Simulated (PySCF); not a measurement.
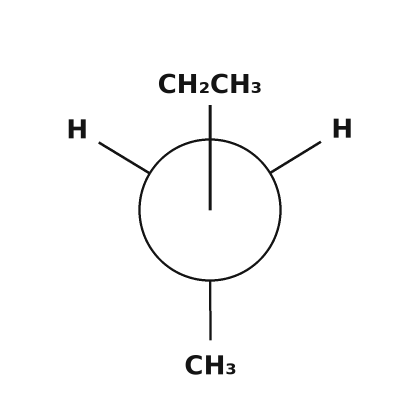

A Newman projection along the O–C bond, oxygen in front; angles are drawn as computed, but eclipsed bonds slightly apart. The computed structure is the end point of a PBE0-D3(BJ)/def2-SVP optimisation. No frequency run is at hand to confirm it as a minimum.

Which molecule is it?

Answer. C4H10O, CCOCC

What is the torsion angle from the front CH2CH3 to the back CH3? The sign is positive where the front bond must turn clockwise to cover the back bond.

Answer. 180°, antiperiplanar (anti).

Cost: the PBE0-D3(BJ)/def2-SVP geometry optimisation behind this (15 atoms in its input) took 35 s (wall time) on one thread (processor not recorded).
